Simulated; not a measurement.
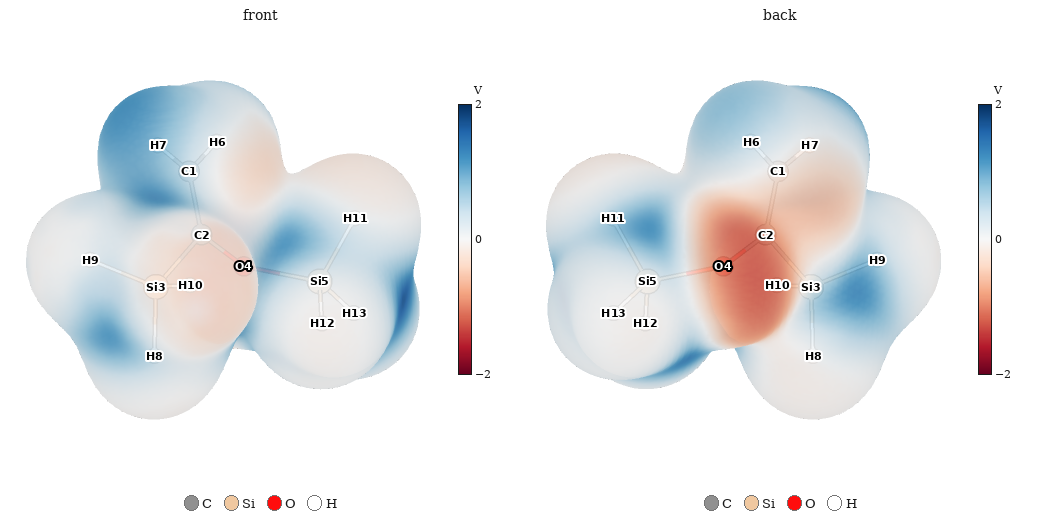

*C₂H₈OSi₂ (SMILES C=C([SiH3])O[SiH3]). The electrostatic potential painted on the density surface at 0.002 e/bohr³, seen from the front and from behind; the colour scale runs from red (negative) to blue (positive).*

The fields and orbitals are those of the mean-field reference, not of the correlated method.

Method: RPA, Gaussian basis, functional hf.

Input file:

```
crystal:
  periodic: [false, false, false]
  atoms:
    - { symbol: C, position_ang: [-1.1222, -0.5615, 1.3836] }
    - { symbol: C, position_ang: [-0.4381, -0.4623, 0.2479] }
    - { symbol: Si, position_ang: [1.0067, -1.5883, -0.0491] }
    - { symbol: O, position_ang: [-0.7771, 0.3758, -0.8001] }
    - { symbol: Si, position_ang: [-0.1585, 1.867, -1.0189] }
    - { symbol: H, position_ang: [-2.0552, 0.1197, 1.4849] }
    - { symbol: H, position_ang: [-0.9026, -1.1764, 2.2025] }
    - { symbol: H, position_ang: [1.3038, -1.7676, -1.4972] }
    - { symbol: H, position_ang: [0.8077, -2.8891, 0.6558] }
    - { symbol: H, position_ang: [2.2527, -0.9702, 0.5865] }
    - { symbol: H, position_ang: [-0.4205, 2.7182, 0.2167] }
    - { symbol: H, position_ang: [1.3237, 1.7409, -1.1888] }
    - { symbol: H, position_ang: [-0.8, 2.559, -2.209] }
basis:
  gaussian:
    orbitals: "6-31G*"
correlation:
  method: rpa
output:
  orbitals: {}
```

Command:

```sh
python energy_c2h8osi2.py
```

Question: Which sites attract a positive test charge, and which a negative one?

Answer: A positive charge is drawn to the negative regions and a negative charge to the positive ones. The most negative region (about −1.2 V) lies over O4, the most positive (about +1.5 V) over Si5. O4 is a likely acceptor of a hydrogen bond.

Time and hardware: the run behind this (13 atoms in its input) needed 2.1 s of wall time on one thread of Arm Neoverse V2. The host was shared, and the program was a development build.
